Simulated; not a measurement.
# Simulated STM of Fe monolayer on Ni(111), started ferromagnetic, part 3 of 4

Aim: Tersoff-Hamann images and vacuum spectra of Fe monolayer on Ni(111), started ferromagnetic.

Plane-wave DFT, PBE, built-in PAW (the session's first sound run).

So far, work function, upper face (eV): step 2 (relaxing the slab) 5.02.

## (3) Band densities for the images (continued)

Level of this step: plane-wave DFT, PBE, built-in PAW; Tersoff-Hamann images.

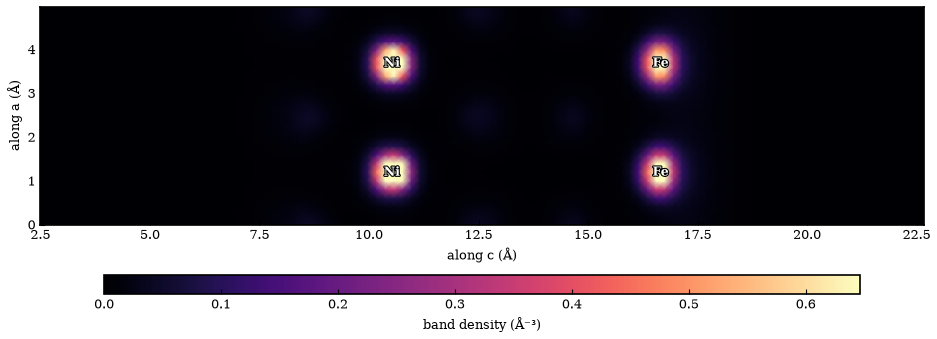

Band density in the ca plane at fractional y = 0.000, with atoms of Ni and Fe within 0.2 Å of it. The map starts off the cell's origin, so that atoms lie inside it. The far vacuum is left out of the map.

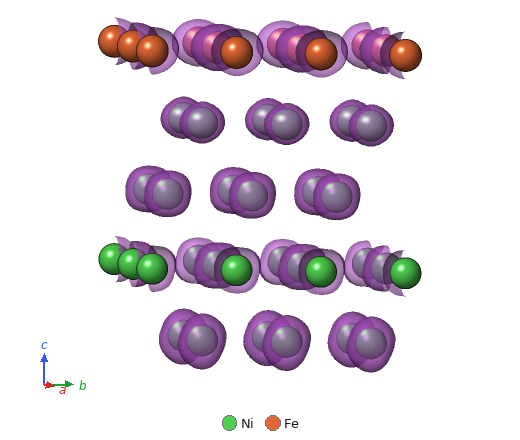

Surface of band density = 0.059 Å⁻³, which holds about 70 % of the integral of its size. 1×3×1 cells are drawn.

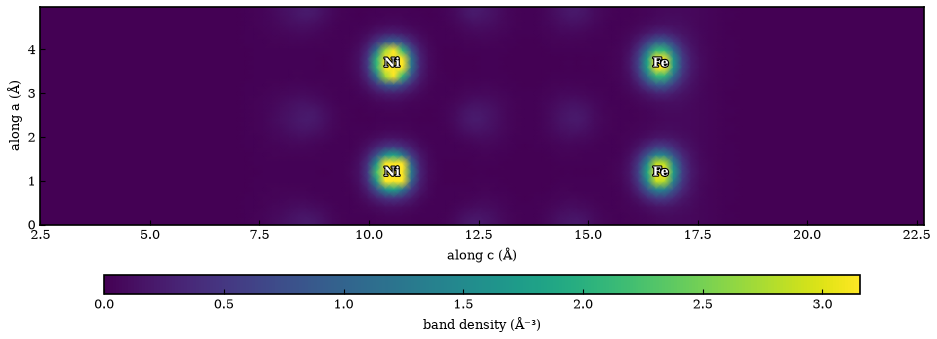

Band density in the ca plane at fractional y = 0.000, with atoms of Ni and Fe within 0.2 Å of it. The map starts off the cell's origin, so that atoms lie inside it. The far vacuum is left out of the map.

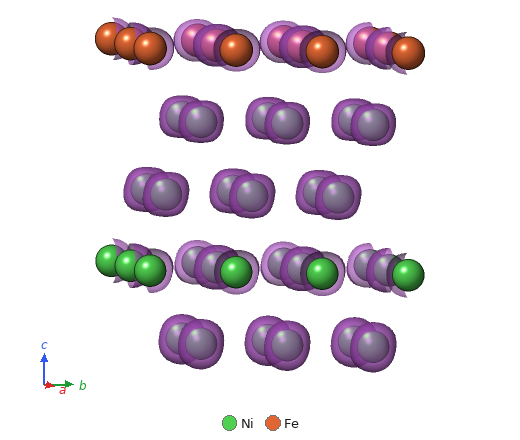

Surface of band density = 0.38 Å⁻³, which holds about 70 % of the integral of its size. 1×3×1 cells are drawn.

By hand: a state at energy E under a flat barrier decays with κ = 0.512 √(barrier in eV) Å⁻¹. For the window at +0.3 V the mean barrier is 5.05 − (+0.15) = 4.90 eV, so κ = 1.13 Å⁻¹ for states at the zone centre; the fit gives 1.15 Å⁻¹. The two agree.

Over the biases and setpoints the corrugation runs from 0.0011 to 0.032 Å.

## (4) Another functional: hamiltonian.xc = "lda"

This step: plane-wave DFT, LDA, built-in PAW; Tersoff-Hamann images, but for the change named below.

The geometry is kept and the functional is LDA; other changes against the main runs: but for the change named below files.

Input file input.yaml:

```yaml
crystal:
  lattice:
    - [4.9780317395, 0.0, 0.0]
    - [1.2445079349, 2.1555509736, 0.0]
    - [0.0, 0.0, 25.1290917902]
  atoms:
    - { symbol: Ni, position: [0.33333333, 0.66666667, 0.3382533707], spin: 0.7 }
    - { symbol: Ni, position: [0.83333333, 0.66666667, 0.3382533707], spin: 0.7 }
    - { symbol: Ni, position: [0.0, 0.0, 0.4191266853], spin: 0.7 }
    - { symbol: Ni, position: [0.5, 0.0, 0.4191266853], spin: 0.7 }
    - { symbol: Ni, position: [0.1662690773, 0.3341450094, 0.4998622336], spin: 0.7 }
    - { symbol: Ni, position: [0.6662690773, 0.3341450094, 0.4998622336], spin: 0.7 }
    - { symbol: Ni, position: [0.3327126232, 0.6679648373, 0.5818147401], spin: 0.7 }
    - { symbol: Ni, position: [0.8327126232, 0.6679648373, 0.5818147401], spin: 0.7 }
    - { symbol: Fe, position: [-0.0005268959, 0.0011491111, 0.6629431216], spin: 3.0 }
    - { symbol: Fe, position: [0.4994731041, 0.0011491111, 0.6629431216], spin: 3.0 }
magnetization:
  spin_polarized: true
kpoints:
  mp_grid: { grid: [18, 30, 1] }
hamiltonian:
  xc: lda
scf:
  occupations: { method: fermi_dirac, width: 0.05 }
  convergence: { dr2_threshold: 1.0e-09 }
  n_extra_bands: 22
efield:
  axis: 3
  dipole_correction: true
  ramp_position: 0.97
  ramp_width: 0.06
output:
  band_densities: [{ e_range: [-1.0, 0] }, { e_range: [0, 1.0] }]
  write_potential: true
  write_density: true
  volumetric_format: npy
```

Launch:

```console
dft run input.yaml --threads 4 --pin off --max-ram 12288MiB --backend cpu --events-out ev --progress --plain --runs-dir out
```

Numbers of over 12 decimals in the logs are rounded to 6 here.

The log of the run:

```text
[...]
Crystal: 10 atoms, lattice volume = 269.645 Å³
Basis set: ecut = 420 eV, 5193 PW (Γ)
Bands: 110, of which v1, the nominal top of the filled ones, is band 88 counted from 1 (87 counted from 0)
Symmetry: 2 space group operations
k-points: 272 of 540 (time reversal used)
[...]
Starting moments: Σ|m| = 11.6 μB on 10 of 10 sites
[...]
SCF iter   1: F=—  HF=-55016.208178 eV  |F-HF|=—  |Δ(HF+E_count)|=         —  Δρ=5.33e-2 (↑3.07e-2 ↓5.33e-2)  dr2=1.10e1  dr2_m=2.64e0  M=11.471 μB ∫|m|=11.864 μB  β_m=1.00  ethr=3.10e-3  p=0.000 e·Å  D=1.55e-6 V/Å  ΔV_dip=-0.00 eV  dr2_dipole=7.32e-1  V_vac-E_F(+/−)=7.60/7.60 eV  ⟨swp⟩=9.2  Hψ=287770  notcnv=0  defer=1588
[...]
SCF iter  32: F=-55022.722114 eV  HF=-55022.722114 eV  |F-HF|=8.73e-11  |Δ(HF+E_count)|=   6.25e-8  Δρ=5.05e-8 (↑8.76e-9 ↓5.05e-8)  dr2=1.65e-11  dr2_m=1.38e-12  M=10.119 μB ∫|m|=10.857 μB  ethr=1.00e-12  p=0.000 e·Å  D=3.34e-4 V/Å  ΔV_dip=-0.01 eV  dr2_dipole=6.05e-12  V_vac-E_F(+/−)=5.45/5.46 eV  ⟨swp⟩=3.0  Hψ=161341  notcnv=0
SCF 1 converged in 32 iterations: F = -55022.722114 eV  dr2 = 1.65e-11
[...]
SCF converged after 32 iterations
Magnetization: 10.1187 μB (93.0593 up, 82.9407 down)
Absolute magnetization: 10.8623 μB (∫|ρ↑−ρ↓|, with the PAW one-centre terms)
[...]
Per-site moments (μB) at R_I (Å): [(0.690464, 1.026719), (0.690464, 1.026719), (0.697901, 1.025136), (0.697901, 1.025136), (0.617575, 1.025136), (0.617575, 1.025136), (0.718455, 1.026719), (0.718455, 1.026719), (2.437821, 1.026719), (2.437821, 1.026719)]
Free energy (F): -55022.722114 eV
[...]
Internal energy: -55022.574890 eV  (E = F + TS)
E sigma→0 (E₀):  -55022.648502 eV
Entropy (-TS):   -0.147224 eV (-14.722 meV/atom)
Fermi energy:    4.091329 eV
Dipole field:    D = 0.000331 V/Å  (p = 0.000493 e·Å, saw-weighted, corrected)
Work function:   Φ+ = 5.4491 eV   Φ− = 5.4574 eV
[...]
--- Band table (eV; the first three rows and the last of 544) ---
  k-point 0 ↑: bands = [... 84 lower, 3.4071, 3.4803, 3.5200, 3.5386, 3.5391, 3.5397, 3.5469, 3.5509, ... 18 higher]
  k-point 1 ↑: bands = [... 84 lower, 3.3858, 3.4070, 3.4433, 3.5027, 3.5239, 3.5398, 3.5458, 3.6293, ... 18 higher]
  k-point 2 ↑: bands = [... 84 lower, 3.2899, 3.3599, 3.4068, 3.4257, 3.4692, 3.4971, 3.5419, 3.5724, ... 18 higher]
  k-point 271 ↓: bands = [... 84 lower, 4.5065, 4.5065, 4.8928, 4.8928, 5.1688, 5.1688, 5.7936, 5.7936, ... 18 higher]
--- Band densities, each state counted as filled ---
  window                                       electrons  max residual (eV)  cut levels
  e_range: [-1, 0]                 11.290741 + 12.635185             3.1e-6           0
  e_range: [0, 1]                    1.738889 + 7.809259             4.9e-4           0
```

Elapsed: 28 min, on 4 threads of Arm Neoverse V2, shared host; peak memory 9 GiB.

This step gave:

| Quantity | Value |
| --- | --- |
| energy at zero smearing | -55022.6485 eV |
| total moment | 10.12 μB |
| work function, upper face | 5.449 eV |
| dipole along the normal | 4.93e-4 e·Å |
| decay constant at -1 V | 1.241 Å⁻¹ |
| decay constant at +1 V | 1.195 Å⁻¹ |

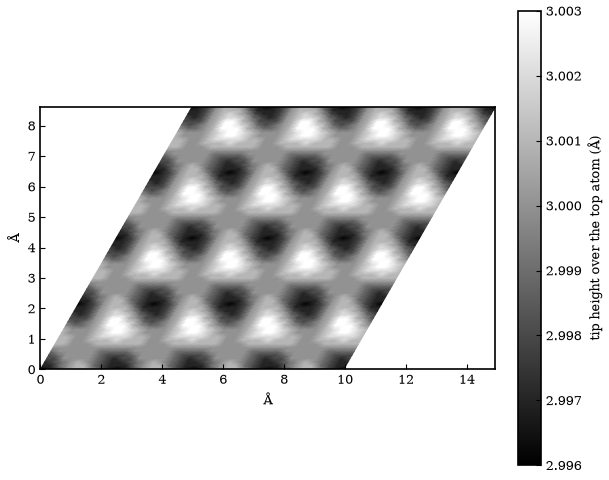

Tip height over the top atom over a1 and a2. Constant current at the density 6.256e-04 e/Å^3, sample bias -1 V. The cell is repeated, with its origin at the lower left corner.

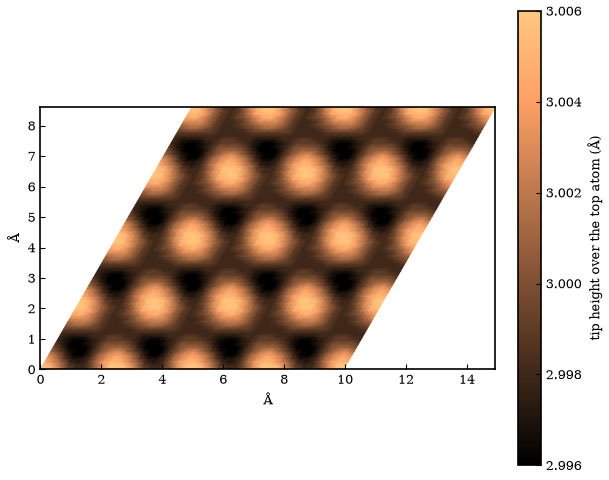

Tip height over the top atom over a1 and a2. Constant current at the density 4.814e-04 e/Å^3, sample bias -1 V, tip polarisation 0.4 along the up spin. The cell is repeated, with its origin at the lower left corner.

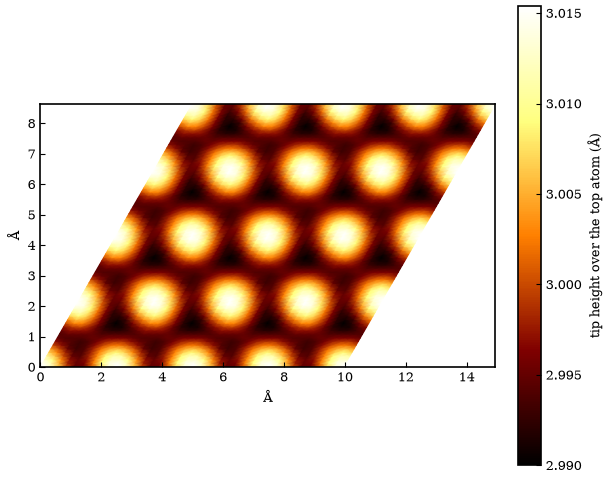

Tip height over the top atom over a1 and a2. Constant current at the density 4.761e-04 e/Å^3, sample bias +1 V. The cell is repeated, with its origin at the lower left corner.

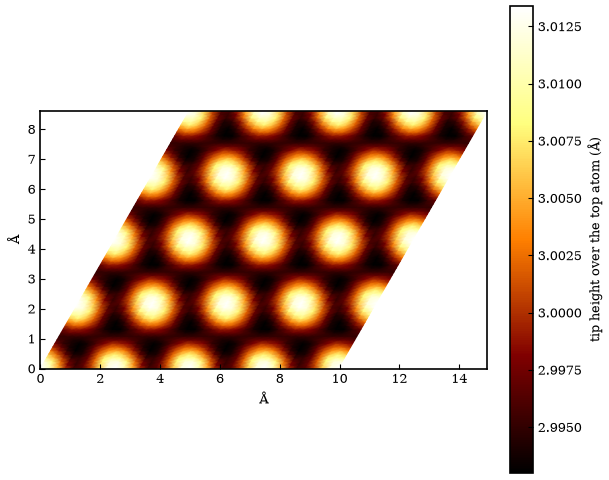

Tip height over the top atom over a1 and a2. Constant current at the density 4.680e-04 e/Å^3, sample bias +1 V, tip polarisation 0.4 along the up spin. The cell is repeated, with its origin at the lower left corner.

Site moment by atom:

```csv
atom,site moment (μB)
Ni1,0.69
Ni2,0.69
Ni3,0.70
Ni4,0.70
Ni5,0.62
Ni6,0.62
Ni7,0.72
Ni8,0.72
Fe9,2.44
Fe10,2.44
```

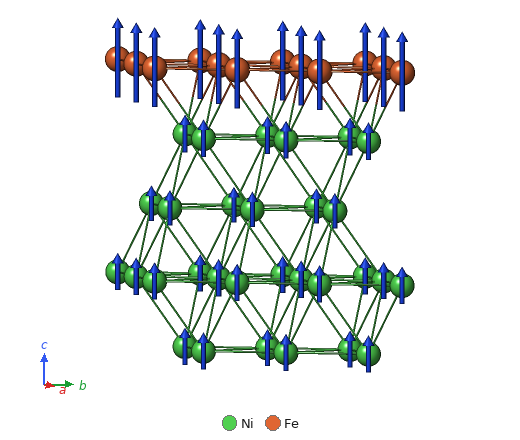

Site moment as arrows, the longest 2.44 μB. Up and down stand for the sign. Arrows give size and sign along the axis of quantisation, drawn up and down the page. Each arrow also spans its atom, so small moments look longer than they are. 1×3×1 cells are drawn. Some periodic images of atoms are drawn too.

The work function comes to 5.45 eV, +0.40 eV from the first level.

## (5) Another functional: hamiltonian.xc = "r2scan"

This step: plane-wave DFT, r2SCAN, built-in PAW; Tersoff-Hamann images, but for the change named below.

The geometry is kept and the functional is r2SCAN; other changes against the main runs: but for the change named below files and cutoff 420 → 500.

Edit input.yaml of step 4 so:

```diff
@@ -21,3 +21,3 @@
 hamiltonian:
-  xc: lda
+  xc: r2scan
 scf:
```

The log of the run:

```text
[...]
Crystal: 10 atoms, lattice volume = 269.645 Å³
Basis set: ecut = 500 eV, 6857 PW (Γ), exchange–correlation on 160×80×768 points (64 copies of the dense FFT grid, shifted against one another)
Bands: 110, of which v1, the nominal top of the filled ones, is band 88 counted from 1 (87 counted from 0)
Symmetry: 2 space group operations
k-points: 272 of 540 (time reversal used)
[...]
Starting moments: Σ|m| = 11.6 μB on 10 of 10 sites
[...]
SCF iter   1: F=—  HF=-55720.850271 eV  |F-HF|=—  |Δ(HF+E_count)|=         —  Δρ=3.78e-2 (↑1.76e-2 ↓3.78e-2)  dr2=8.76e0  dr2_τ=5.90e-2  dr2_m=1.48e0  M=12.328 μB ∫|m|=12.873 μB  β_m=1.00  ethr=3.10e-3  p=-0.000 e·Å  D=-6.99e-7 V/Å  ΔV_dip=0.00 eV  dr2_dipole=1.85e-1  V_vac-E_F(+/−)=7.61/7.61 eV  ⟨swp⟩=9.2  Hψ=292323  notcnv=0  defer=1360
[...]
SCF iter  41: F=-55730.944126 eV  HF=-55730.944126 eV  |F-HF|=5.82e-11  |Δ(HF+E_count)|=  2.18e-11  Δρ=1.65e-7 (↑4.37e-8 ↓1.65e-7)  dr2=2.58e-10  dr2_τ=1.85e-13  dr2_m=1.22e-11  M=11.876 μB ∫|m|=13.912 μB  ethr=1.00e-12  p=0.000 e·Å  D=2.01e-4 V/Å  ΔV_dip=-0.01 eV  dr2_dipole=3.47e-11  V_vac-E_F(+/−)=4.80/4.80 eV  ⟨swp⟩=4.9  Hψ=153099  notcnv=0
SCF 1 converged in 41 iterations: F = -55730.944126 eV  dr2 = 2.58e-10
[...]
this state was not tested for a lower state beside it, because the mixer in use, unlike msr1, does not test its closes by its own steps (another_mixer; see scf.mixing.algorithm and scf.lower_state_search)
SCF converged after 41 iterations
an eigenvalue changed by more than its tolerance at an iteration that met the thresholds in force, so the SCF went on 2 times, its first undamped step at iteration 38: the last check found none over its tolerance
Magnetization: 11.8756 μB (93.9378 up, 82.0622 down)
Absolute magnetization: 13.9210 μB (∫|ρ↑−ρ↓|, with the PAW one-centre terms)
[...]
Per-site moments (μB) at R_I (Å): [(0.868673, 1.026719), (0.868673, 1.026719), (0.898766, 1.025136), (0.898766, 1.025136), (0.782588, 1.025136), (0.782588, 1.025136), (0.789948, 1.026719), (0.789948, 1.026719), (2.960671, 1.026719), (2.960671, 1.026719)]
Free energy (F): -55730.944126 eV
[...]
Internal energy: -55730.873618 eV  (E = F + TS)
E sigma→0 (E₀):  -55730.908872 eV
Entropy (-TS):   -0.070508 eV (-7.051 meV/atom)
Fermi energy:    4.676102 eV
Dipole field:    D = 0.000194 V/Å  (p = 0.000289 e·Å, saw-weighted, corrected)
Work function:   Φ+ = 4.7965 eV   Φ− = 4.8014 eV
[...]
--- Band table (eV; the first three rows and the last of 544) ---
  k-point 0 ↑: bands = [... 84 lower, 3.3531, 3.3537, 3.3871, 3.4982, 3.4998, 3.5233, 3.5738, 3.6620, ... 18 higher]
  k-point 1 ↑: bands = [... 84 lower, 3.3369, 3.3522, 3.3531, 3.4198, 3.4991, 3.4996, 3.5240, 3.6260, ... 18 higher]
  k-point 2 ↑: bands = [... 84 lower, 3.2113, 3.2909, 3.3526, 3.3814, 3.4127, 3.4755, 3.5013, 3.5212, ... 18 higher]
  k-point 271 ↓: bands = [... 84 lower, 5.3137, 5.3137, 5.7916, 5.7916, 6.1299, 6.1299, 6.3891, 6.3891, ... 18 higher]
--- Band densities, each state counted as filled ---
  window                                       electrons  max residual (eV)  cut levels
  e_range: [-1, 0]                  1.570370 + 10.312963             2.8e-6           0
  e_range: [0, 1]                    1.416667 + 7.692593             5.0e-4           0
```

Wall time 62 min (4 threads); peak memory 10 GiB.

This step gave:

* energy at zero smearing: -55730.9089 eV
* total moment: 11.88 μB
* work function, upper face: 4.797 eV
* dipole along the normal: 2.89e-4 e·Å
* decay constant at -1 V: 1.250 Å⁻¹
* decay constant at +1 V: 1.120 Å⁻¹

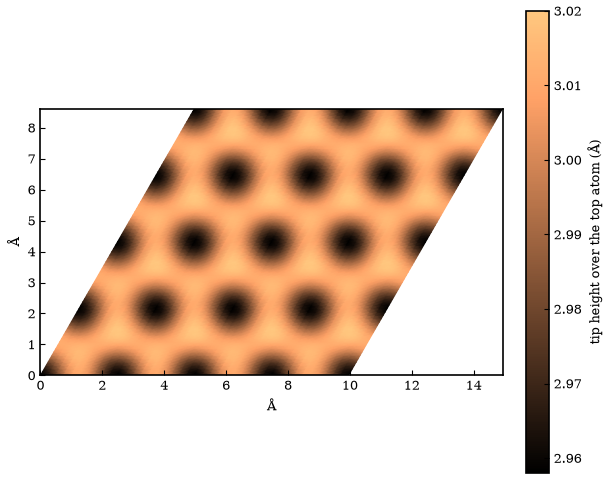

Tip height over the top atom over a1 and a2. Constant current at the density 3.464e-04 e/Å^3, sample bias -1 V. The cell is repeated, with its origin at the lower left corner.

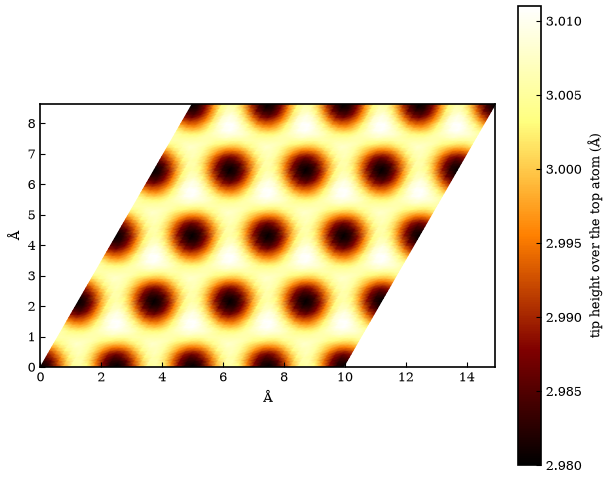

Tip height over the top atom over a1 and a2. Constant current at the density 3.585e-04 e/Å^3, sample bias -1 V, tip polarisation 0.4 along the up spin. The cell is repeated, with its origin at the lower left corner.

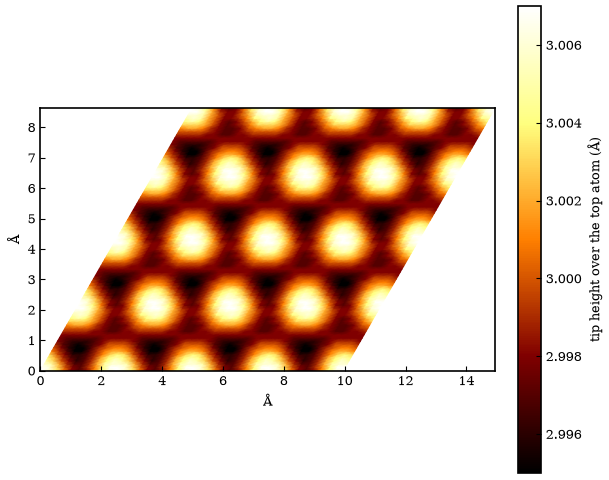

Tip height over the top atom over a1 and a2. Constant current at the density 8.975e-04 e/Å^3, sample bias +1 V. The cell is repeated, with its origin at the lower left corner.

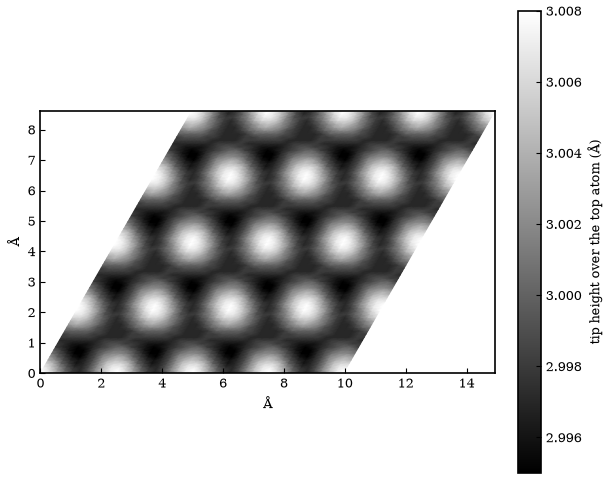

Tip height over the top atom over a1 and a2. Constant current at the density 7.790e-04 e/Å^3, sample bias +1 V, tip polarisation 0.4 along the up spin. The cell is repeated, with its origin at the lower left corner.

Site moment by atom:

```csv
atom,site moment (μB)
Ni1,0.87
Ni2,0.87
Ni3,0.90
Ni4,0.90
Ni5,0.78
Ni6,0.78
Ni7,0.79
Ni8,0.79
Fe9,2.96
Fe10,2.96
```

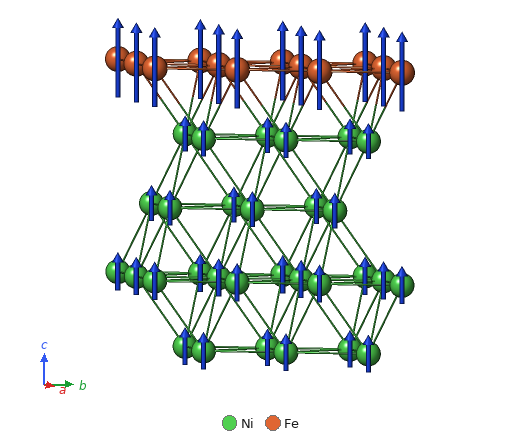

Site moment as arrows, the longest 2.96 μB. Up and down stand for the sign. Arrows give size and sign along the axis of quantisation, drawn up and down the page. Each arrow also spans its atom, so small moments look longer than they are. 1×3×1 cells are drawn. Some periodic images of atoms are drawn too.

The work function comes to 4.80 eV, -0.25 eV from the first level.

[end of part 3 of 4]

[Logs are printed without paths, hosts, clocks, repeated set-up lines and the standing remarks that a program may print on its own settings, such as how far it seeks lower states.]

[Hosts, paths, dates, database ids (printed as entryN), source tags and the programs' standing remarks are cut or masked in the printed files.]
